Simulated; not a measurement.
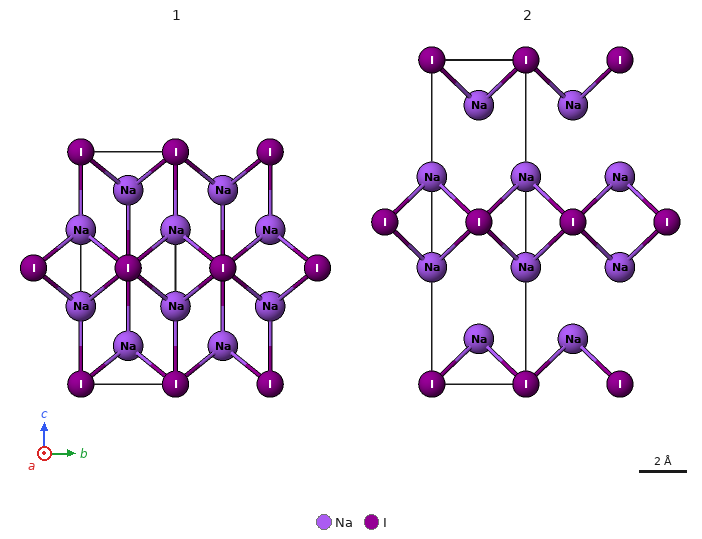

Two geometries of solid Na$_{2}$I (built on the MoSi2 (C11b)_139 type) (coarse preliminary run), drawn at one scale. One is the start of a relaxation, the other its converged end. The picture is a ball-and-stick view of the conventional cell (2 times the calculation's cell), repeated 1 × 2 × 1 with one cell outlined, seen along the a axis. Lengths and directions refer to the drawn axes.

The calculation used an electronic-structure code, DFT PBE, scalar-relativistic, plane waves, PAW. (plane-wave cutoff 420 eV; k-point mesh 6 × 6 × 6; occupations gaussian; smearing width 0.1 eV; no spin polarisation; cell and atoms relaxed; force threshold 0.04 eV/Å; at most 70 steps)

**Which one is relaxed?**

Structure 2 is the relaxed one. Case: MoSi2 (C11b) type (I4/mmm, No. 139). The largest moves relative to the cell, 0.35 Å, are those of Na atoms. I stays in place. Cell: a = b 4.041 → 4.014 Å (−0.7 %), c 9.914 → 13.838 Å (+39.6 %). Volume +37.7 %. Some distances before and after: I–Na 3.321 → 4.988 Å, Na–Na 3.318 → 4.171 Å, Na–Na 3.271 → 3.862 Å, I–Na 3.293 → 3.433 Å. Bonds break: I–Na (3.32 → 4.99 Å). Among the angles between lasting bonds that change: I–Na–I 120.4° → 111.5°, I–Na–I 75.7° → 71.6°. The space group stays I4/mmm (No. 139). Over 10 accepted moves (12 points after the start) the energy falls by 192 meV per atom. Largest force component: 0.053 eV/Å at the start, 0.0058 eV/Å at the end. The pressure goes from 5.07 to 0.07 GPa. The SCF was repeated twice at an unchanged geometry on a basis and grid sized afresh for the cell, which shifted the energy by 17.2 meV per atom at most. The run took 39 s on 1 thread of Intel(R) Xeon(R) Platinum 8488C (Sapphire Rapids), on a shared host, peak memory 0.43 GiB.
